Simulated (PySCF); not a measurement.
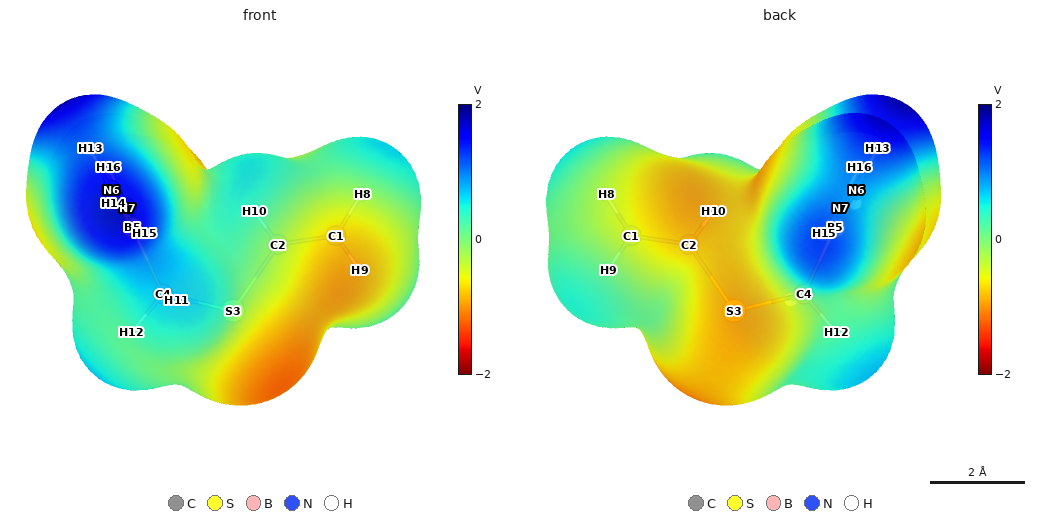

Figure. C3H9BN2S (SMILES C=CSCB(N)N). The molecular electrostatic potential painted on the density surface at 0.002 e/bohr³, seen from the front and from behind; the colour scale runs from red (negative) to blue (positive).

Geometry: GFN2-xTB.

These are results of PySCF 2.14.0, PBE0/pcSseg-1, SCF density, gas phase, non-relativistic, not measurements.

Input file:

```
{"job": {"kind": "nmr", "xc": "PBE0", "basis": "pcSseg-1"}, "charge": 0, "multiplicity": 1}
C      3.014585     0.330823     0.759941
C      1.777848    -0.074069     0.517270
S      1.187781    -0.528528    -1.067786
C     -0.507067    -1.074753    -0.637405
B     -1.350767     0.032888     0.152993
N     -2.137336    -0.353828     1.248051
N     -1.289651     1.367905    -0.257340
H      3.327149     0.602812     1.753139
H      3.749305     0.402934    -0.022693
H      1.025993    -0.150440     1.287528
H     -0.405645    -2.017115    -0.097419
H     -0.960264    -1.299937    -1.603350
H     -2.719138     0.285136     1.759696
H     -2.231332    -1.303820     1.555845
H     -0.700663     1.671643    -1.011672
H     -1.788399     2.117293     0.186759
```

Run with:

```sh
OMP_NUM_THREADS=1 python probes_run.py task.json out
```

**Which sites attract a positive test charge, and which a negative one?**

A positive charge is drawn to the negative regions and a negative charge to the positive ones. The most negative region (about −1.2 V) lies over S3, the most positive (about +1.7 V) over H13, H14 and H16.

**What dipole moment does the calculation give?**

Its dipole moment is 3.05 D.

The PBE0/pcSseg-1 NMR shielding run behind this (16 atoms in its input) took 55 s of wall time on one thread of Arm Neoverse N1, with a peak memory of 0.76 GiB. The host was shared, so the time is rough.
